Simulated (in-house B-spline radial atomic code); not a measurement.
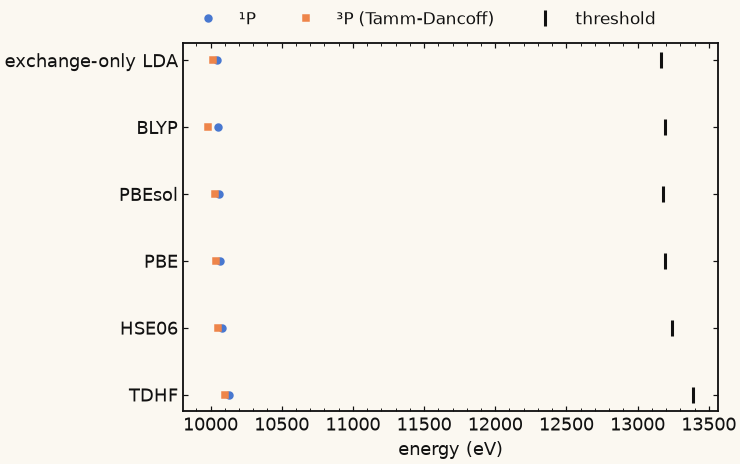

Ge³⁰⁺ (Z = 32), configuration 1s2. All runs are linear response, non-relativistic, without spin-orbit coupling, computed with an in-house B-spline radial code. The plot shows the lowest ¹P (full response) and ³P (Tamm-Dancoff) excitations, 1s→2p, by BLYP, HSE06, PBE, PBEsol, TDHF and exchange-only LDA, with each method's ionisation threshold.

> How far do the methods spread?

The ¹P energy runs from 10.05 keV (exchange-only LDA) to 10.13 keV (TDHF), the ³P energy from 9979 eV (BLYP) to 10.10 keV (TDHF). The gap between the two (full singlet less Tamm-Dancoff triplet) is smallest for PBEsol (27.1 eV) and largest for BLYP (70.6 eV). The thresholds spread from 13.16 keV to 13.39 keV.
